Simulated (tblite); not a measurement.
Energy and gradient calculation of C₃H₆Sn

The run: energy and gradient calculation of C₃H₆Sn, multiplicity 3, SMILES C#[C][SnH2][CH3]. Method and program: GFN2-xTB, U-SCC (tblite 0.8.0).

The geometry is that of the parent species in another charge or spin state. The geometry comes from this level: PBE0-D4/def2-TZVP.

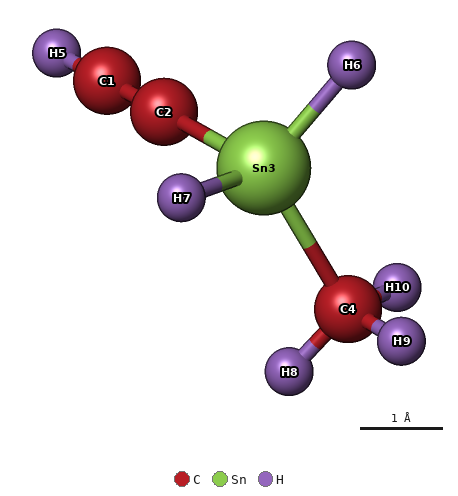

Figure 1. The structure (ball-and-stick view, seen at a tilt; atoms are numbered from 1 in the order of the input). Sticks mark near contacts. Bond lengths as drawn: C–C 1.21 Å, C–H 1.07 to 1.09 Å, C–Sn 2.09 to 2.13 Å and H–Sn 1.71 Å.

The input (job.py):
```python
import json
import numpy as np
from tblite.interface import Calculator
from tblite.interface import symbols_to_numbers

symbols = list(map(str, np.loadtxt("input.xyz", skiprows=2, usecols=0, dtype=str, ndmin=1)))
numbers = np.array(symbols_to_numbers(symbols))
positions = np.loadtxt("input.xyz", skiprows=2, usecols=(1, 2, 3), ndmin=2) / 0.52917721

calc = Calculator("GFN2-xTB", numbers, positions, charge=0, uhf=2)
calc.set("verbosity", 0)
calc.set("accuracy", 0.1)
calc.add("spin-polarization", 1.0)
res = calc.singlepoint()

print(f"Energy: {res.get('energy') * 2625.4996:.8f} kJ/mol")
eps = np.atleast_2d(res.get("orbital-energies")) * 27.211386
occ = np.atleast_2d(res.get("orbital-occupations"))
filled = occ.sum(axis=0) if eps.shape[0] == 1 else occ[0]
homo = np.nonzero(filled > 0.5)[0].max()
print(f"HOMO {eps[0, homo]:.4f} eV")
if homo + 1 < eps.shape[1]:
    print(f"LUMO {eps[0, homo + 1]:.4f} eV, gap {eps[0, homo + 1] - eps[0, homo]:.4f} eV")
mu = res.get("dipole") * 2.541746
print(f"Dipole moment: {np.linalg.norm(mu):.4f} D, components " + " ".join(f"{c:.4f}" for c in mu))
q = res.get("charges")
g = res.get("gradient")
print("atom     charge      dE/dx        dE/dy        dE/dz   (Eh/bohr)")
for i, s in enumerate(symbols):
    print(f"{s:<2}{i + 1:<3} {q[i]:9.4f} {g[i, 0]:12.7f} {g[i, 1]:12.7f} {g[i, 2]:12.7f}")
print(f"gradient norm {np.linalg.norm(g):.6f} Eh/bohr")
out = {k: np.asarray(res.get(k)).tolist() for k in ("energy", "gradient", "charges", "dipole", "orbital-energies", "orbital-occupations")}
out.update(symbols=symbols, positions=(positions * 0.529177210903).tolist())
json.dump(out, open("results.json", "w"))
```

File input.xyz:
```
10

C      2.524000    -0.118200    -1.254200
C      1.421600     0.218900    -0.896600
Sn    -0.488000     0.769500    -0.254800
C     -1.171600    -0.724600     1.104700
H      3.498000    -0.412500    -1.572500
H     -0.356900     2.296100     0.495100
H     -1.483700     0.872400    -1.636100
H     -1.203500    -1.689500     0.599400
H     -2.169100    -0.475900     1.467200
H     -0.487700    -0.787400     1.950700
```

Machine: 1 thread of Intel Xeon @ 2.70GHz, 189 GiB of memory available, shared host.

Command:
```bash
python job.py
```

What the program printed:
```
Energy: -29513.78331452 kJ/mol
HOMO -5.5836 eV
LUMO -5.5278 eV, gap 0.0558 eV
Dipole moment: 1.5708 D, components -0.7370 -0.9416 1.0187
atom     charge      dE/dx        dE/dy        dE/dz   (Eh/bohr)
C 1     -0.0800   -0.2087804    0.0640249    0.0676039
C 2     -0.0644    0.2150639   -0.0648106   -0.0703870
Sn3      0.0802   -0.0246944   -0.0015441    0.0140850
C 4     -0.1144    0.0056068    0.0086349   -0.0087429
H 5      0.0738    0.0080909   -0.0029092   -0.0023383
H 6      0.0010    0.0036788    0.0004190    0.0015203
H 7      0.0010    0.0013739   -0.0024777   -0.0028249
H 8      0.0368    0.0004285   -0.0036636   -0.0030446
H 9      0.0292   -0.0044167    0.0019165    0.0010721
H 10     0.0368    0.0036488    0.0004098    0.0030564
gradient norm 0.329910 Eh/bohr
```

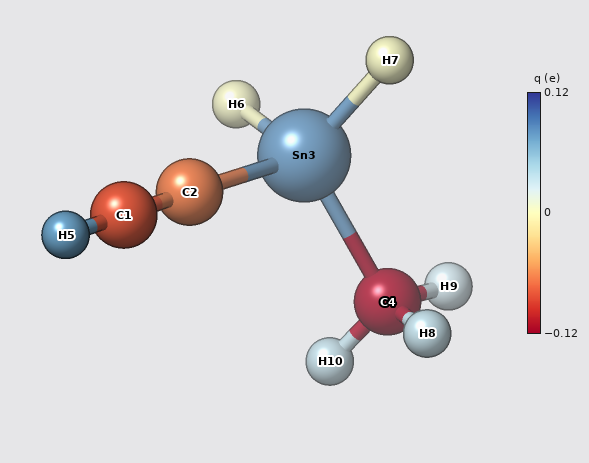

Figure 2. Mulliken charges, as the colour of each atom (ball-and-stick view, seen at a tilt; atoms are numbered from 1 in the order of the input). By element: C −0.11 to −0.06, Sn +0.08 and H 0.00 to +0.07 e.

Results in brief:

```csv
quantity,value
outcome,converged
total energy,−11.241207 hartree
basis functions,27
largest force,12.104 eV/Å
dipole moment,1.57 D
peak memory,0.068 GiB
```

The tblite run behind this (10 atoms in its input) needed 0.26 s of wall time on one thread of Intel Xeon at 2.7 GHz. The machine was shared with other jobs.
